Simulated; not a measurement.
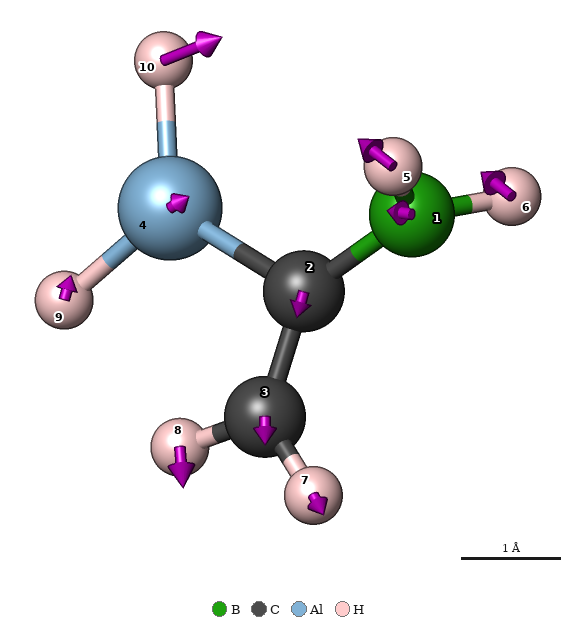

A relaxation of C$_{2}$H$_{6}$AlB. The starting structure is drawn; purple arrows show the displacements, 2 times their true length. The two geometries are superimposed by the best rigid fit.

The picture is a ball-and-stick view, seen from a free direction.

Method: RKS PBE0-D4/def2-TZVP. Settings: force threshold 0.005 eV/Å; at most 200 steps.

Q: Atoms of which element are displaced furthest, and by how much?

A: Hydrogen: up to 0.39 Å, against 0.17 Å for boron.

Q: What did the optimiser do to the structure, and how much energy did it gain?

A: Over 7 accepted moves (9 points after the start) the energy falls by 0.137 eV. The largest force component goes from 0.86 to 0.0017 eV/Å. The line search rejected the trial steps at points 3, 8 of the run, counted from 0. H10 moves most after the best rigid fit: 0.39 Å. Largest moves by element: H 0.39 Å, B 0.17 Å, C 0.15 Å, Al 0.13 Å. Near-neighbour distances that change, for instance: C2–Al4 2.015 → 1.982 Å, Al4–H10 1.554 → 1.585 Å, B1–H5 1.172 → 1.200 Å, B1–C2 1.511 → 1.492 Å. Among the angles between lasting bonds that change: B1–C2–Al4 123.2° → 108.0°, C3–C2–Al4 100.4° → 109.8°, B1–C2–C3 136.4° → 142.2°. Cost: 46 s on 2 threads of Arm Neoverse V1, on a shared host.
